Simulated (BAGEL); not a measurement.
**C4H2N2 (fumaronitrile): PBE0/6-31G(d) (density fitting with cc-pvqz-jkfit, spherical functions)**

Aim: the energy change on altering one bond length of C4H2N2 (fumaronitrile) at PBE0/6-31G* (density fitting with cc-pvqz-jkfit, spherical functions), from 2 runs. 

The results are computed with BAGEL 1.2.2.

### 1 The system as given

The species is C4H2N2 (8 atoms), meant as a singlet with charge 0. As SMILES, `N#C/C=C/C#N`. Geometry: relaxed at PBE0-D4/def2-TZVP.

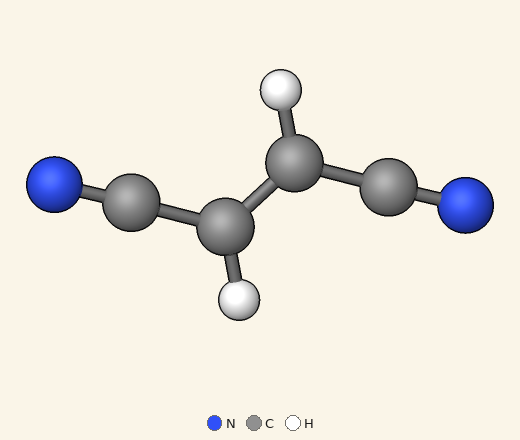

Viewed from a chosen angle; nitrogen blue, carbon grey, hydrogen white.

### 2 A single-point energy at PBE0/6-31G(d) (density fitting with cc-pvqz-jkfit, spherical functions)

Contents of input.json:

```json
{ "bagel" : [

{
  "title" : "molecule",
  "basis" : "6-31gs.json",
  "df_basis" : "cc-pvqz-jkfit",
  "angstrom" : true,
  "geometry" : [
    { "atom" : "N", "xyz" : [       1.244320,      -2.464580,       1.128590 ] },
    { "atom" : "C", "xyz" : [       0.953880,      -1.434180,       0.703710 ] },
    { "atom" : "C", "xyz" : [       0.623540,      -0.156980,       0.183070 ] },
    { "atom" : "C", "xyz" : [      -0.623580,       0.156950,      -0.183090 ] },
    { "atom" : "C", "xyz" : [      -0.953900,       1.434180,      -0.703690 ] },
    { "atom" : "N", "xyz" : [      -1.244220,       2.464600,      -1.128590 ] },
    { "atom" : "H", "xyz" : [       1.432450,       0.559890,       0.094000 ] },
    { "atom" : "H", "xyz" : [      -1.432500,      -0.559890,      -0.093990 ] }
  ]
},

{
  "title" : "ks",
  "xc_func" : "pbe0"
},

{
  "title" : "print",
  "file" : "orbitals.molden",
  "orbitals" : true
}

]}
```

The basis set 6-31G* is read from a file made from the Basis Set Exchange's data (not shown).

On the command line:

```sh
BAGEL_NUM_THREADS=1 BAGEL input.json > input.out
```

Output:

```text
* using 1 threads per process

  ===============================================================
  ===============================================================

  *** Geometry ***

  { "atom" : "N", "xyz" : [      2.351424,     -4.657381,      2.132726 ] },
  { "atom" : "C", "xyz" : [      1.802572,     -2.710207,      1.329819 ] },
  { "atom" : "C", "xyz" : [      1.178320,     -0.296649,      0.345952 ] },
  { "atom" : "C", "xyz" : [     -1.178395,      0.296593,     -0.345990 ] },
  { "atom" : "C", "xyz" : [     -1.802610,      2.710207,     -1.329781 ] },
  { "atom" : "N", "xyz" : [     -2.351235,      4.657419,     -2.132726 ] },
  { "atom" : "H", "xyz" : [      2.706938,      1.058039,      0.177634 ] },
  { "atom" : "H", "xyz" : [     -2.707033,     -1.058039,     -0.177615 ] },

  Number of auxiliary basis functions:      738

  Since a DF basis is specified, we compute 2- and 3-index integrals:
    o Being stored without compression. Storage requirement is 0.046 GB

  Number of basis functions:       88
  Number of electrons      :       40

    * METHOD: MOLECULE                             0.61

  *** Kohn-Sham DFT ***

    * Removing 14936 points whose weight is below 1.00e-10
    * Grid points: 104312

  === Nuclear Repulsion ===
   163.0698100070

       - DIIS with orbital gradients will be used.

  === KS iteration (pbe0 / 6-31gs.json) ===
      0       -224.72040456          0.14763590           0.39
      1       -204.59227403          0.15432772           0.38
      2       -191.99054087          0.21254108           0.37
      3       -244.09099783          0.13603861           0.37
      4       -252.57443201          0.11484898           0.37
      5       -256.96680672          0.09900535           0.38
      6       -256.02127407          0.10682397           0.38
      7       -232.31907378          0.18904230           0.38
      8       -260.92526195          0.05920321           0.38
      9       -262.44610784          0.02390415           0.38
     10       -262.70805172          0.00920010           0.38
     11       -262.74151580          0.00429503           0.38
     12       -262.74928632          0.00118392           0.38
     13       -262.74964549          0.00071055           0.38
     14       -262.74986634          0.00016273           0.38
     15       -262.74988160          0.00002398           0.38
     16       -262.74988181          0.00001807           0.38
     17       -262.74988194          0.00000514           0.38
     18       -262.74988195          0.00000153           0.38
     19       -262.74988195          0.00000071           0.38
     20       -262.74988195          0.00000047           0.38
     21       -262.74988195          0.00000016           0.38
     22       -262.74988195          0.00000006           0.38
     23       -262.74988195          0.00000002           0.38
     24       -262.74988195          0.00000001           0.38
     25       -262.74988195          0.00000001           0.38
    * SCF iteration converged.

    * Permanent dipole moment:
           (    0.000073,     0.000018,    -0.000015) a.u.

    * METHOD: KS                                  10.43

    * METHOD: PRINT                                0.02

  ===============================================================
```

Wall time 11 s (1 thread of Arm Neoverse V1, shared host); peak memory 0.45 GiB.

### 3 The distorted shape

Contents of input.json:

```json
{ "bagel": [

{
  "title": "molecule",
  "basis": "6-31gs.json",
  "df_basis": "cc-pvqz-jkfit",
  "angstrom": true,
  "geometry": [
    { "atom": "N", "xyz": [    1.287857,   -2.619104,    1.192309 ] },
    { "atom": "C", "xyz": [    0.997417,   -1.588704,    0.767429 ] },
    { "atom": "C", "xyz": [    0.667077,   -0.311504,    0.246789 ] },
    { "atom": "C", "xyz": [   -0.580043,    0.002426,   -0.119371 ] },
    { "atom": "C", "xyz": [   -0.910363,    1.279656,   -0.639971 ] },
    { "atom": "N", "xyz": [   -1.244220,    2.464600,   -1.128590 ] },
    { "atom": "H", "xyz": [    1.475987,    0.405366,    0.157719 ] },
    { "atom": "H", "xyz": [   -1.388963,   -0.714414,   -0.030271 ] }
  ]
},
{
  "title": "ks",
  "xc_func": "pbe0"
},
{
  "title": "print",
  "file": "orbitals.molden",
  "orbitals": true
}

]}
```

The basis set 6-31G* is read from a file made from the Basis Set Exchange's data (not shown).

On the command line:

```sh
BAGEL_NUM_THREADS=1 BAGEL input.json > input.out
```

Output:

```text
* using 1 threads per process

  ===============================================================
  ===============================================================

  *** Geometry ***

  { "atom" : "N", "xyz" : [      2.433697,     -4.949389,      2.253137 ] },
  { "atom" : "C", "xyz" : [      1.884845,     -3.002215,      1.450231 ] },
  { "atom" : "C", "xyz" : [      1.260593,     -0.588657,      0.466364 ] },
  { "atom" : "C", "xyz" : [     -1.096122,      0.004584,     -0.225578 ] },
  { "atom" : "C", "xyz" : [     -1.720337,      2.418199,     -1.209370 ] },
  { "atom" : "N", "xyz" : [     -2.351235,      4.657419,     -2.132726 ] },
  { "atom" : "H", "xyz" : [      2.789211,      0.766031,      0.298046 ] },
  { "atom" : "H", "xyz" : [     -2.624760,     -1.350047,     -0.057204 ] },

  Number of auxiliary basis functions:      738

  Since a DF basis is specified, we compute 2- and 3-index integrals:
    o Being stored without compression. Storage requirement is 0.046 GB

  Number of basis functions:       88
  Number of electrons      :       40

    * METHOD: MOLECULE                             0.60

  *** Kohn-Sham DFT ***

    * Removing 14705 points whose weight is below 1.00e-10
    * Grid points: 104543

  === Nuclear Repulsion ===
   159.3473931440

       - DIIS with orbital gradients will be used.

  === KS iteration (pbe0 / 6-31gs.json) ===
      0       -221.81952915          0.14878546           0.40
      1       -198.04947324          0.18215844           0.38
      2       -201.02712540          0.19752971           0.38
      3       -251.29353060          0.11627811           0.38
      4       -259.23949857          0.07156316           0.38
      5       -262.07517710          0.03519658           0.38
      6       -262.60915412          0.01396825           0.39
      7       -262.65229178          0.01086670           0.38
      8       -262.67967165          0.00759729           0.38
      9       -262.70342182          0.00282882           0.38
     10       -262.70640002          0.00131858           0.38
     11       -262.70705371          0.00050610           0.38
     12       -262.70711344          0.00032999           0.39
     13       -262.70716377          0.00006414           0.39
     14       -262.70716416          0.00005847           0.39
     15       -262.70716576          0.00002902           0.38
     16       -262.70716595          0.00002050           0.39
     17       -262.70716608          0.00001271           0.39
     18       -262.70716614          0.00000349           0.39
     19       -262.70716615          0.00000175           0.39
     20       -262.70716615          0.00000061           0.39
     21       -262.70716615          0.00000070           0.40
     22       -262.70716615          0.00000019           0.39
     23       -262.70716615          0.00000014           0.39
     24       -262.70716615          0.00000010           0.39
     25       -262.70716615          0.00000003           0.39
     26       -262.70716615          0.00000001           0.39
     27       -262.70716615          0.00000001           0.38
    * SCF iteration converged.

    * Permanent dipole moment:
           (   -0.028588,     0.050274,    -0.023698) a.u.

    * METHOD: KS                                  11.41

    * METHOD: PRINT                                0.02

  ===============================================================
```

Wall time 12 s (1 thread of Arm Neoverse V1, shared host); peak memory 0.45 GiB.

### 4 Outcome

Level: PBE0/6-31G* (density fitting with cc-pvqz-jkfit, spherical functions).

| quantity | value |
| --- | --- |
| first shape: total energy | -262.74988 Eh |
| first shape: dipole moment | 0.00 D |
| first shape: HOMO energy | -8.69 eV |
| first shape: LUMO energy | -2.88 eV |
| first shape: HOMO–LUMO gap | 5.82 eV |
| distorted shape: total energy | -262.70717 Eh |
| distorted shape: dipole moment | 0.16 D |
| distorted shape: HOMO energy | -8.40 eV |
| distorted shape: LUMO energy | -3.24 eV |
| distorted shape: HOMO–LUMO gap | 5.15 eV |
| energy change with the C5–N6 bond stretched from 1.152 to 1.325 Å | 1.162 eV |

**Reading.** With the C5–N6 bond stretched from 1.152 to 1.325 Å the energy rises by 1.16 eV (112 kJ/mol). The first shape isn't relaxed at this level, so the change isn't measured from a minimum.
